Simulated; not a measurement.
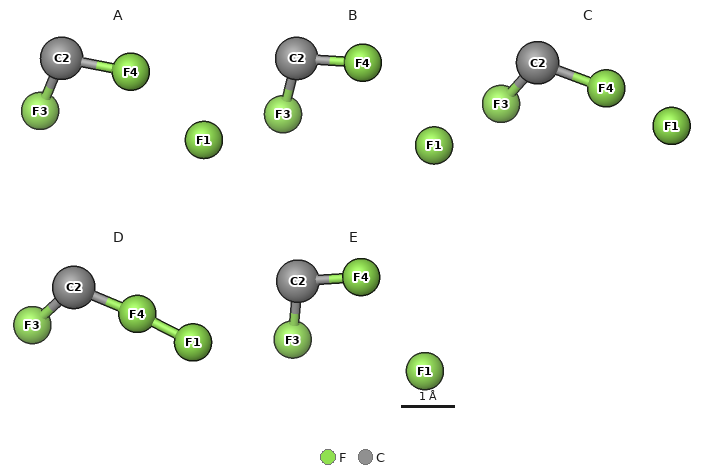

5 geometries from one relaxation of CF3 (multiplicity 2), in shuffled order. Style: ball-and-stick. Shown at a tilt.



Method: UKS PBE-D4/def2-SVP. Settings: force threshold 0.03 eV/Å; at most 250 steps.

Put them in the order of the run, from the start to the converged end.

Answer. D, C, A, B, E. They are steps 0, 1, 3, 4, 9, at +196.7 kcal/mol, +64.8 kcal/mol, +6.45 kcal/mol, +0.97 kcal/mol relative to the last. After 9 geometry steps the energy has fallen by 196.7 kcal/mol. Largest force component: 26 eV/Å at the start, 0.014 eV/Å at the end. F4 moves most after the best rigid fit: 0.81 Å. Largest moves by element: F 0.81 Å, C 0.25 Å. Among the contacts that change: F1–F4 1.200 → 2.235 Å, C2–F3 1.313 → 1.288 Å, C2–F4 1.313 → 1.296 Å. Bonds break, among them: F1–F4 (1.20 → 2.24 Å). Bond angles that change, for instance: F3–C2–F4 111.4° → 107.6°.

Cost: the run behind this (4 atoms in its input) took 13 s of wall time on 2 threads of Arm Neoverse V1. Launch command: `dft run in.yaml --threads 2 --pin off --events-out ev --progress --plain --max-ram 4352MiB`. The host was shared, so the time is rough. The program was a development build.
